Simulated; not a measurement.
## Geometry relaxation of La8Zr2Ga6O24 (part 1 of 2)

System: La8Zr2Ga6O24 (defect cell, 40 atoms in the cell).
Method: DFT, PBEsol, PAW, plane waves.

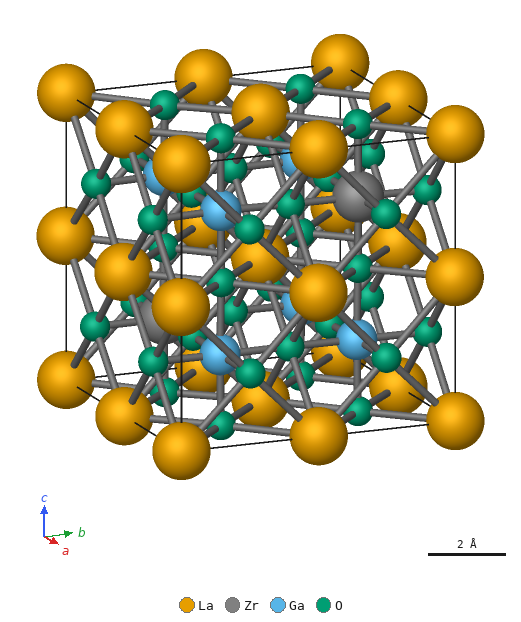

Figure 1. The input geometry (ball-and-stick view of the cell of the calculation, seen slightly off an axis).

## Input file
```yaml
crystal:
  lattice:
    - [7.729308, 0.000000, 0.000000]
    - [0.000000, 7.729308, 0.000000]
    - [0.000000, 0.000000, 7.729308]
  atoms:
    - { symbol: La, position: [0.998778, 0.000419, 0.001500] }
    - { symbol: La, position: [0.999369, 0.997852, 0.503798] }
    - { symbol: La, position: [0.998028, 0.502005, 0.000496] }
    - { symbol: La, position: [0.999731, 0.500364, 0.500667] }
    - { symbol: La, position: [0.499155, 0.002273, 0.998641] }
    - { symbol: La, position: [0.500729, 0.998120, 0.502124] }
    - { symbol: La, position: [0.498811, 0.500022, 0.003837] }
    - { symbol: La, position: [0.503372, 0.496256, 0.500311] }
    - { symbol: Zr, position: [0.253688, 0.248385, 0.252191] }
    - { symbol: Zr, position: [0.750207, 0.750151, 0.748207] }
    - { symbol: Ga, position: [0.247727, 0.250888, 0.749845] }
    - { symbol: Ga, position: [0.251467, 0.751527, 0.248245] }
    - { symbol: Ga, position: [0.252080, 0.749387, 0.752012] }
    - { symbol: Ga, position: [0.748233, 0.246803, 0.249344] }
    - { symbol: Ga, position: [0.747345, 0.249822, 0.750939] }
    - { symbol: Ga, position: [0.750108, 0.744717, 0.251109] }
    - { symbol: O, position: [0.251629, 0.254214, 0.995113] }
    - { symbol: O, position: [0.247555, 0.251041, 0.498754] }
    - { symbol: O, position: [0.248359, 0.751174, 0.999228] }
    - { symbol: O, position: [0.252768, 0.749798, 0.499425] }
    - { symbol: O, position: [0.748638, 0.249543, 0.003380] }
    - { symbol: O, position: [0.746957, 0.251444, 0.500986] }
    - { symbol: O, position: [0.748546, 0.750040, 0.000295] }
    - { symbol: O, position: [0.749214, 0.749723, 0.499594] }
    - { symbol: O, position: [0.002940, 0.250866, 0.246788] }
    - { symbol: O, position: [0.001686, 0.248007, 0.748558] }
    - { symbol: O, position: [0.997260, 0.749620, 0.247703] }
    - { symbol: O, position: [0.003079, 0.745742, 0.750499] }
    - { symbol: O, position: [0.502537, 0.250931, 0.253788] }
    - { symbol: O, position: [0.498473, 0.247687, 0.751653] }
    - { symbol: O, position: [0.503361, 0.750351, 0.243415] }
    - { symbol: O, position: [0.495320, 0.747537, 0.752872] }
    - { symbol: O, position: [0.251776, 0.999145, 0.249658] }
    - { symbol: O, position: [0.251288, 0.003397, 0.746907] }
    - { symbol: O, position: [0.251651, 0.502084, 0.251673] }
    - { symbol: O, position: [0.248977, 0.501635, 0.748653] }
    - { symbol: O, position: [0.755504, 0.999772, 0.252235] }
    - { symbol: O, position: [0.748963, 0.000584, 0.745041] }
    - { symbol: O, position: [0.752438, 0.497892, 0.252781] }
    - { symbol: O, position: [0.748801, 0.500977, 0.747808] }
  symmetry: { detect: false }
kpoints:
  mp_grid: { grid: [1, 1, 1], shift: [0.25, 0.25, 0.25] }
hamiltonian:
  xc: pbesol
scf:
  occupations: { method: fermi_dirac, width: 0.01 }
relax:
  f_tol: 0.03
  max_steps: 80
  escape_saddle: false
  adjacent_minimum: "off"
output:
  forces: true
  eigenvalues: true
  populations: true
```

Machine: 8 threads of Intel Xeon, 14 GiB of memory available, shared host.

Launch command:
```bash
dft run in.yaml --threads 8 --pin off --max-ram 13300MiB --runs-dir r --events-out ev --progress --plain
```

## Log
```
La: projections on atomic orbitals take those of the free atom [Kr 4d10] 4f0 5s2 5p6 5d1 6s2, of charge +0.00 (hamiltonian.pseudopotentials.projection_atoms); the dataset's partial waves leave at most 1.9e-5 of an orbital's norm unspanned inside its sphere
Pseudopotentials: kind: paw
Functional definition: PBEsol
  exchange = pbesol_x
  correlation = pbesol_c
Crystal: 40 atoms, lattice volume = 461.766 Å³
Basis set: ecut = 420 eV, 9045 PW (Γ), exchange–correlation on 108×108×108 points (8 copies of the dense FFT grid, shifted against one another)
Bands: 207, of which v1, the nominal top of the filled ones, is band 167 counted from 1 (166 counted from 0)
Symmetry: 1 space group operations
k-points: 1
Non-local potential: La, projectors of the file, l = 0: 3, l = 1: 2, l = 2: 2, l = 3: 3
Non-local potential: Zr, projectors of the file, l = 0: 3, l = 1: 2, l = 2: 2, l = 3: 2
Non-local potential: Ga, projectors of the file, l = 0: 2, l = 1: 2, l = 2: 3, l = 3: 1
Non-local potential: O, projectors of the file, l = 0: 2, l = 1: 2, l = 2: 1
PAW form: soft (Blöchl's): semilocal exchange-correlation on the pseudo side does not see the compensation charge
PAW frozen core: La, regenerated for the run's functional, and the local potential with it (the file was generated under x = pbe(κ = 0.804, μ = 0.2195149727645171), c = pbe(β = 0.06672455060314922))
PAW frozen core: Zr, regenerated for the run's functional, and the local potential with it (the file was generated under x = pbe(κ = 0.804, μ = 0.2195149727645171), c = pbe(β = 0.06672455060314922))
PAW frozen core: Ga, regenerated for the run's functional, and the local potential with it (the file was generated under x = pbe(κ = 0.804, μ = 0.2195149727645171), c = pbe(β = 0.06672455060314922))
PAW frozen core: O, regenerated for the run's functional, and the local potential with it (the file was generated under x = pbe(κ = 0.804, μ = 0.2195149727645171), c = pbe(β = 0.06672455060314922))
PAW one-centre angular grid: La, 590 points (default); XC on 64 Gauss nodes
PAW one-centre angular grid: Zr, 590 points (default); XC on 64 Gauss nodes
PAW one-centre angular grid: Ga, 590 points (default); XC on 64 Gauss nodes
PAW one-centre angular grid: O, 110 points (default); XC on 64 Gauss nodes
Initial density: superposition of atomic densities (neutral atoms: chi_scale 0, normalization atom), corrected by the library's trained network
Initial wavefunctions: pseudopotential atomic-orbital guess
Functional: x = pbesol(κ = 0.804, μ = 0.12345679012345678), c = pbesol(β = 0.046)
SCF iter   1: F=—  HF=-93516.172761 eV  |F-HF|=—  |Δ(HF+E_count)|=         —  Δρ=2.31e-2  dr2=2.35e0  ethr=1.77e-3  ⟨swp⟩=5.0  Hψ=698  notcnv=0
preconditioner: auto → Kerker (q_TF=auto, 2.585 Å⁻¹)  [metal: Δε(μ)=0.008 eV  Ē_g=13.328 eV  σ=0.010 eV  W_gap=0.20  n_scr=146 (ndim 8)  ℏωp=30.6 eV  f_vac=0.000  D(μ)=96.03/eV (n_scr^D=1790)]
SCF iter   2: F=—  HF=-93515.615912 eV  |F-HF|=—  |Δ(HF+E_count)|=   5.57e-1  Δρ=4.27e-3  dr2=1.08e-1  ethr=7.04e-4  ⟨swp⟩=3.0  Hψ=343  notcnv=0  defer=24
SCF iter   3: F=—  HF=-93515.602476 eV  |F-HF|=—  |Δ(HF+E_count)|=   1.34e-2  Δρ=2.56e-3  dr2=4.07e-2  ethr=3.24e-5  ⟨swp⟩=4.0  Hψ=374  notcnv=0  defer=24
SCF iter   4: F=—  HF=-93515.594751 eV  |F-HF|=—  |Δ(HF+E_count)|=   7.72e-3  Δρ=6.89e-4  dr2=3.50e-3  ethr=1.22e-5  ⟨swp⟩=5.0  Hψ=334  notcnv=0  defer=24
SCF iter   5: F=—  HF=-93515.595264 eV  |F-HF|=—  |Δ(HF+E_count)|=   5.12e-4  Δρ=3.74e-4  dr2=8.73e-4  ethr=1.05e-6  ⟨swp⟩=2.0  Hψ=372  notcnv=0  defer=24
SCF iter   6: F=—  HF=-93515.595032 eV  |F-HF|=—  |Δ(HF+E_count)|=   2.31e-4  Δρ=1.01e-4  dr2=9.11e-5  ethr=2.61e-7  ⟨swp⟩=2.0  Hψ=287  notcnv=0  defer=24
SCF iter   7: F=-93515.595000 eV  HF=-93515.595011 eV  |F-HF|=1.18e-5  |Δ(HF+E_count)|=   2.09e-5  Δρ=5.90e-5  dr2=1.53e-5  ethr=6.74e-9  ⟨swp⟩=16.0  Hψ=1137  notcnv=0
SCF 1 converged in 7 iterations: F = -93515.595000 eV  dr2 = 1.53e-5
  greatest PAW one-centre occupation: 0.998 electrons in one spin orbital (limit 2), on the Ga atom at site 12 (counted from 0), in its partial waves of l = 2
relax step   1: F+E_penalty+E_count = -93515.59499968 eV  Δ(F+E_penalty+E_count) = +0.000e0 eV  max|allowed force component| = 3.125e0 eV/Å  Δτ_max = 0.0000 Å  (7 SCF iters, dr2 threshold 2.25e-5 eV, accepted)
Initial density: handed on by an earlier stage of this run
Initial wavefunctions: those handed on with the density
iter 1 solved again at ethr=2.61e-4 eV; its pass at ethr=3.10e-3 eV (dr2=8.71e-1 eV) is discarded
SCF iter   1: F=—  HF=-93516.424829 eV  |F-HF|=—  |Δ(HF+E_count)|=         —  Δρ=9.99e-3  dr2=9.00e-1  ethr=2.61e-4  ⟨swp⟩=2.0  Hψ=669  notcnv=0  defer=24
preconditioner: auto → Kerker (q_TF=auto, 2.585 Å⁻¹)  [metal: Δε(μ)=0.017 eV  Ē_g=13.588 eV  σ=0.010 eV  W_gap=0.40  n_scr=146 (ndim 8)  ℏωp=30.6 eV  f_vac=0.000  D(μ)=84.34/eV (n_scr^D=1502)]
SCF iter   2: F=—  HF=-93516.300951 eV  |F-HF|=—  |Δ(HF+E_count)|=   1.24e-1  Δρ=5.37e-3  dr2=3.97e-1  ethr=2.61e-4  ⟨swp⟩=4.0  Hψ=217  notcnv=0  defer=24
SCF iter   3: F=—  HF=-93516.211385 eV  |F-HF|=—  |Δ(HF+E_count)|=   8.96e-2  Δρ=2.26e-3  dr2=7.57e-2  ethr=1.19e-4  ⟨swp⟩=5.0  Hψ=349  notcnv=0  defer=24
SCF iter   4: F=—  HF=-93516.199010 eV  |F-HF|=—  |Δ(HF+E_count)|=   1.24e-2  Δρ=1.18e-3  dr2=1.57e-2  ethr=2.27e-5  ⟨swp⟩=3.0  Hψ=327  notcnv=0  defer=24
SCF iter   5: F=—  HF=-93516.195744 eV  |F-HF|=—  |Δ(HF+E_count)|=   3.27e-3  Δρ=6.07e-4  dr2=2.95e-3  ethr=4.69e-6  ⟨swp⟩=3.0  Hψ=363  notcnv=0  defer=24
SCF iter   6: F=—  HF=-93516.194998 eV  |F-HF|=—  |Δ(HF+E_count)|=   7.46e-4  Δρ=2.69e-4  dr2=7.68e-4  ethr=8.83e-7  ⟨swp⟩=2.0  Hψ=346  notcnv=0  defer=24
SCF iter   7: F=—  HF=-93516.194856 eV  |F-HF|=—  |Δ(HF+E_count)|=   1.42e-4  Δρ=9.85e-5  dr2=1.63e-4  ethr=2.30e-7  ⟨swp⟩=2.0  Hψ=341  notcnv=0  defer=24
SCF iter   8: F=-93516.194786 eV  HF=-93516.194827 eV  |F-HF|=4.06e-5  |Δ(HF+E_count)|=   2.94e-5  Δρ=6.57e-5  dr2=4.46e-5  ethr=2.99e-8  ⟨swp⟩=14.0  Hψ=1175  notcnv=0
SCF 2 converged in 8 iterations: F = -93516.194786 eV  dr2 = 4.46e-5
  greatest PAW one-centre occupation: 0.999 electrons in one spin orbital (limit 2), on the Ga atom at site 10 (counted from 0), in its partial waves of l = 2
relax step   2: F+E_penalty+E_count = -93516.19478603 eV  Δ(F+E_penalty+E_count) = -5.998e-1 eV  max|allowed force component| = 1.122e0 eV/Å  Δτ_max = 0.1131 Å  (8 SCF iters, dr2 threshold 1.00e-4 eV, accepted)
preconditioner: auto → Kerker (q_TF=auto, 2.585 Å⁻¹)  [metal: Δε(μ)=0.021 eV  Ē_g=13.553 eV  σ=0.010 eV  W_gap=0.47  n_scr=146 (ndim 8)  ℏωp=30.6 eV  f_vac=0.000  D(μ)=77.56/eV (n_scr^D=1308)]
relax step   3: F+E_penalty+E_count = -93515.73179463 eV  Δ(F+E_penalty+E_count) = +4.630e-1 eV  max|allowed force component| = 1.142e0 eV/Å  Δτ_max = 0.2000 Å  (9 SCF iters, dr2 threshold 7.87e-5 eV, rejected (line search))
preconditioner: auto → Kerker (q_TF=auto, 2.585 Å⁻¹)  [metal: Δε(μ)=0.009 eV  Ē_g=13.571 eV  σ=0.010 eV  W_gap=0.23  n_scr=146 (ndim 8)  ℏωp=30.6 eV  f_vac=0.000  D(μ)=94.74/eV (n_scr^D=1790)]
relax step   4: F+E_penalty+E_count = -93516.52314532 eV  Δ(F+E_penalty+E_count) = -3.284e-1 eV  max|allowed force component| = 1.407e-1 eV/Å  Δτ_max = 0.0788 Å  (13 SCF iters, accepted)
preconditioner: auto → Resta (q_TF=auto, 2.585 Å⁻¹)  ε∞=6.1  [insulator: Δε(μ)=0.032 eV  Ē_g=13.585 eV  σ=0.010 eV  W_gap=0.66  n_scr=146 (ndim 8)  ℏωp=30.6 eV  f_vac=0.000  D(μ)=55.99/eV (n_scr^D=798)  ε∞_Penn≈6.1]
preconditioner: auto → Kerker (q_TF=auto, 2.585 Å⁻¹)  [metal: Δε(μ)=0.014 eV  Ē_g=13.606 eV  σ=0.010 eV  W_gap=0.34  n_scr=146 (ndim 8)  ℏωp=30.6 eV  f_vac=0.000  D(μ)=88.61/eV (n_scr^D=1574)]
relax step   5: F+E_penalty+E_count = -93516.61049920 eV  Δ(F+E_penalty+E_count) = -8.735e-2 eV  max|allowed force component| = 2.589e-1 eV/Å  Δτ_max = 0.1000 Å  (8 SCF iters, dr2 threshold 1.24e-6 eV, accepted)
preconditioner: auto → Resta (q_TF=auto, 2.585 Å⁻¹)  ε∞=6.0  [insulator: Δε(μ)=0.115 eV  Ē_g=13.644 eV  σ=0.010 eV  W_gap=0.99  n_scr=146 (ndim 8)  ℏωp=30.6 eV  f_vac=0.000  D(μ)=1.29/eV (n_scr^D=0)  ε∞_Penn≈6.0]
relax step   6: F+E_penalty+E_count = -93516.90577264 eV  Δ(F+E_penalty+E_count) = -2.953e-1 eV  max|allowed force component| = 5.913e-1 eV/Å  Δτ_max = 0.1465 Å  (7 SCF iters, dr2 threshold 4.19e-6 eV, accepted)
preconditioner: auto → Resta (q_TF=auto, 2.585 Å⁻¹)  ε∞=5.9  [insulator: Δε(μ)=0.120 eV  Ē_g=13.767 eV  σ=0.010 eV  W_gap=1.00  n_scr=146 (ndim 8)  ℏωp=30.6 eV  f_vac=0.000  D(μ)=0.99/eV (n_scr^D=0)  ε∞_Penn≈5.9]
relax step   7: F+E_penalty+E_count = -93517.54346959 eV  Δ(F+E_penalty+E_count) = -6.377e-1 eV  max|allowed force component| = 7.614e-1 eV/Å  Δτ_max = 0.1536 Å  (6 SCF iters, dr2 threshold 1.00e-4 eV, accepted)
preconditioner: auto → Resta (q_TF=auto, 2.585 Å⁻¹)  ε∞=5.8  [insulator: Δε(μ)=0.182 eV  Ē_g=13.961 eV  σ=0.010 eV  W_gap=1.00  n_scr=146 (ndim 8)  ℏωp=30.6 eV  f_vac=0.000  D(μ)=0.04/eV (n_scr^D=0)  ε∞_Penn≈5.8]
relax step   8: F+E_penalty+E_count = -93518.11726475 eV  Δ(F+E_penalty+E_count) = -5.738e-1 eV  max|allowed force component| = 5.742e-1 eV/Å  Δτ_max = 0.1949 Å  (6 SCF iters, dr2 threshold 1.00e-4 eV, accepted)
preconditioner: auto → Resta (q_TF=auto, 2.585 Å⁻¹)  ε∞=5.7  [insulator: Δε(μ)=0.209 eV  Ē_g=14.101 eV  σ=0.010 eV  W_gap=1.00  n_scr=146 (ndim 8)  ℏωp=30.6 eV  f_vac=0.000  D(μ)=0.01/eV (n_scr^D=0)  ε∞_Penn≈5.7]
relax step   9: F+E_penalty+E_count = -93518.34644045 eV  Δ(F+E_penalty+E_count) = -2.292e-1 eV  max|allowed force component| = 3.645e-1 eV/Å  Δτ_max = 0.2000 Å  (6 SCF iters, dr2 threshold 1.00e-4 eV, accepted)
preconditioner: auto → Resta (q_TF=auto, 2.585 Å⁻¹)  ε∞=5.8  [insulator: Δε(μ)=0.234 eV  Ē_g=14.030 eV  σ=0.010 eV  W_gap=1.00  n_scr=146 (ndim 8)  ℏωp=30.6 eV  f_vac=0.000  D(μ)=0.00/eV (n_scr^D=0)  ε∞_Penn≈5.8]
relax step  10: F+E_penalty+E_count = -93518.41667070 eV  Δ(F+E_penalty+E_count) = -7.023e-2 eV  max|allowed force component| = 1.723e-1 eV/Å  Δτ_max = 0.1443 Å  (6 SCF iters, dr2 threshold 5.35e-5 eV, accepted)
preconditioner: auto → Resta (q_TF=auto, 2.585 Å⁻¹)  ε∞=5.8  [insulator: Δε(μ)=0.364 eV  Ē_g=14.030 eV  σ=0.010 eV  W_gap=1.00  n_scr=146 (ndim 8)  ℏωp=30.6 eV  f_vac=0.000  D(μ)=0.00/eV (n_scr^D=0)  ε∞_Penn≈5.8]
relax step  11: F+E_penalty+E_count = -93518.22849209 eV  Δ(F+E_penalty+E_count) = +1.882e-1 eV  max|allowed force component| = 5.071e-1 eV/Å  Δτ_max = 0.2000 Å  (7 SCF iters, dr2 threshold 6.64e-6 eV, rejected (line search))
preconditioner: auto → Resta (q_TF=auto, 2.585 Å⁻¹)  ε∞=5.8  [insulator: Δε(μ)=0.290 eV  Ē_g=14.019 eV  σ=0.010 eV  W_gap=1.00  n_scr=146 (ndim 8)  ℏωp=30.6 eV  f_vac=0.000  D(μ)=0.00/eV (n_scr^D=0)  ε∞_Penn≈5.8]
relax step  12: F+E_penalty+E_count = -93518.44510021 eV  Δ(F+E_penalty+E_count) = -2.843e-2 eV  max|allowed force component| = 1.701e-1 eV/Å  Δτ_max = 0.0735 Å  (9 SCF iters, accepted)
preconditioner: auto → Resta (q_TF=auto, 2.585 Å⁻¹)  ε∞=5.8  [insulator: Δε(μ)=0.285 eV  Ē_g=14.018 eV  σ=0.010 eV  W_gap=1.00  n_scr=146 (ndim 8)  ℏωp=30.6 eV  f_vac=0.000  D(μ)=0.00/eV (n_scr^D=0)  ε∞_Penn≈5.8]
relax step  13: F+E_penalty+E_count = -93518.45873061 eV  Δ(F+E_penalty+E_count) = -1.363e-2 eV  max|allowed force component| = 8.946e-2 eV/Å  Δτ_max = 0.0942 Å  (6 SCF iters, dr2 threshold 6.46e-6 eV, accepted)
preconditioner: auto → Resta (q_TF=auto, 2.585 Å⁻¹)  ε∞=5.8  [insulator: Δε(μ)=0.285 eV  Ē_g=14.024 eV  σ=0.010 eV  W_gap=1.00  n_scr=146 (ndim 8)  ℏωp=30.6 eV  f_vac=0.000  D(μ)=0.00/eV (n_scr^D=0)  ε∞_Penn≈5.8]
relax step  14: F+E_penalty+E_count = -93518.45070531 eV  Δ(F+E_penalty+E_count) = +8.025e-3 eV  max|allowed force component| = 1.278e-1 eV/Å  Δτ_max = 0.0776 Å  (7 SCF iters, dr2 threshold 2.21e-6 eV, rejected (line search))
preconditioner: auto → Resta (q_TF=auto, 2.585 Å⁻¹)  ε∞=5.8  [insulator: Δε(μ)=0.283 eV  Ē_g=14.023 eV  σ=0.010 eV  W_gap=1.00  n_scr=146 (ndim 8)  ℏωp=30.6 eV  f_vac=0.000  D(μ)=0.00/eV (n_scr^D=0)  ε∞_Penn≈5.8]
SCF iter   7: F=—  HF=-93518.468065 eV  |F-HF|=—  |Δ(HF+E_count)|=   1.16e-7  Δρ=5.32e-6  dr2=1.31e-7  ethr=4.04e-10  ⟨swp⟩=2.0  Hψ=329  notcnv=0  defer=34
SCF iter   8: F=-93518.468065 eV  HF=-93518.468065 eV  |F-HF|=6.21e-9  |Δ(HF+E_count)|=   2.21e-8  Δρ=1.73e-6  dr2=1.32e-8  ethr=2.99e-11  ⟨swp⟩=15.0  Hψ=963  notcnv=0
SCF 15 converged in 8 iterations: F = -93518.468065 eV  dr2 = 1.32e-8
  greatest PAW one-centre occupation: 0.998 electrons in one spin orbital (limit 2), on the Ga atom at site 11 (counted from 0), in its partial waves of l = 2
relax step  15: F+E_penalty+E_count = -93518.46806524 eV  Δ(F+E_penalty+E_count) = -9.335e-3 eV  max|allowed force component| = 3.748e-2 eV/Å  Δτ_max = 0.0324 Å  (8 SCF iters, accepted)
```

Run time: the PBEsol relaxation behind this (40 atoms in its input) took 55 s of wall time on 8 threads of Intel Xeon Platinum 8488C. The machine was shared with other jobs. The program was a development build.
